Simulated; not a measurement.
## Electronic structure of C3H5KZn in real space

```xyz
10

C    -1.3038    0.0441    2.6105
C     0.1879   -0.0394    2.4829
C     1.0462    0.9873    2.3726
K     6.2052    0.0642    1.9514
Zn    3.0209    0.6964    2.2094
H    -1.6482    1.0896    2.6062
H    -1.8100   -0.4873    1.7851
H    -1.6565   -0.4295    3.5439
H     0.5787   -1.0719    2.4840
H     0.5835    1.9908    2.3788
```

Geometry: PBE0-D3(BJ)/def2-SVP.

All numbers below come from an electronic-structure code, isolated molecule in a Gaussian basis; Kohn-Sham density functional theory, functional PBE0.

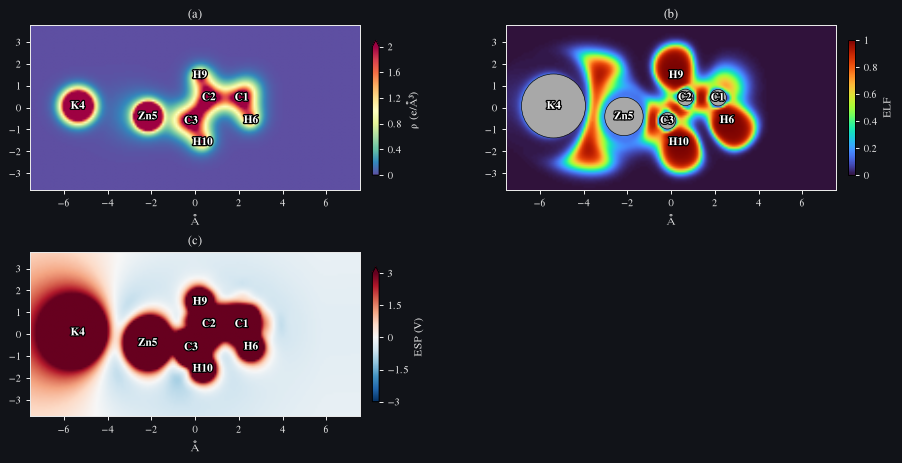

Figure 1. (a) electron density; (b) ELF; (c) electrostatic potential on the plane of atoms C1, C2 and H9. Grey discs cover the atomic cores in the ELF map.

Q: Interpret the plot.

A: The section cuts through C, K, Zn and H sites. C–C (1.34 Å): the density is about 2.3 e/Å³ at the midpoint; the ELF peaks at about 0.90 between the atoms: a multiple bond. C–Zn (2.00 Å): the density is about 0.69 e/Å³ at the midpoint; the ELF peaks at about 0.90 in the valence shell of C, 0.6 Å from its nucleus, and is about 0.40 at the midpoint. K–Zn (3.26 Å): the density is about 0.12 e/Å³ at the midpoint; the ELF peaks at about 0.75 between the atoms. C–H (1.10 Å): ρ at the midpoint is about 1.9 e/Å³; the ELF climbs to about 1 towards the hydrogen, as it does in any bond to H: a covalent bond by its length. C–C (1.50 Å): ρ at the midpoint is about 1.7 e/Å³; the ELF peaks at about 0.95 between the atoms; a covalent bond. In this plane, outside the dense part of the molecule, the potential is most negative (−1.0 V) near H10.

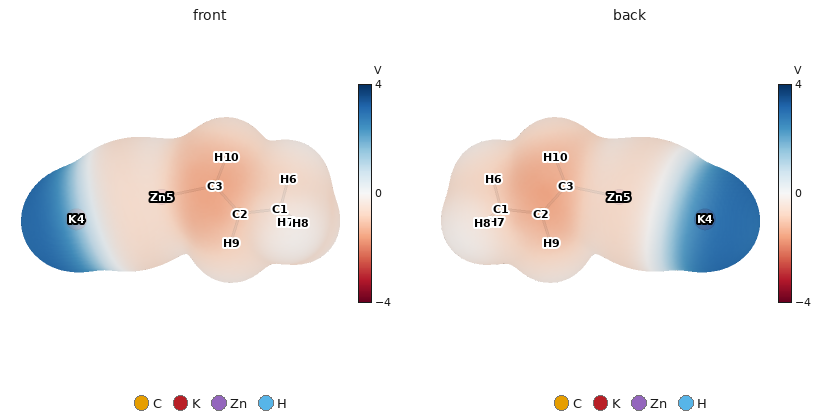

Figure 2. The molecular electrostatic potential painted on the density surface at 0.001 e/bohr³, seen from the front and from behind; the colour scale runs from red (negative) to blue (positive).

Q: Where is the surface potential most negative and most positive?

A: The most negative region (about −1.5 V, or −35 kcal/mol for a unit charge) lies over the π face of C2 and C3, the most positive (about +3.1 V, or +71 kcal/mol for a unit charge) over K4.

Q: What dipole moment does the calculation give?

A: Its dipole moment is 8.43 D.

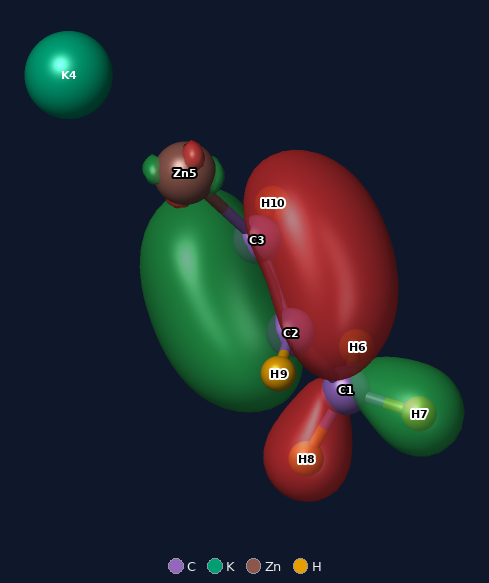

Figure 3. The HOMO−1 at ±0.1 Å⁻³ᐟ² (green and red are the two phases), seen at an oblique angle.

Q: Describe this orbital and give its energy.

A: By Hirshfeld shares it lies mainly on C3 (about 40 %), C2 (about 35 %) and C1 (about 5 %); π-bonding across C3–C2. Its energy is −6.09 eV.

Time and hardware: the run behind this (10 atoms in its input) took 14 s of wall time on 2 threads of Arm Neoverse V1. The command was `dft run input.yaml --threads 2 --pin off --max-ram 4350MiB --events-out events.jsonl --progress --plain --runs-dir runs`. The host was shared, so the time is rough. The program was a development build.
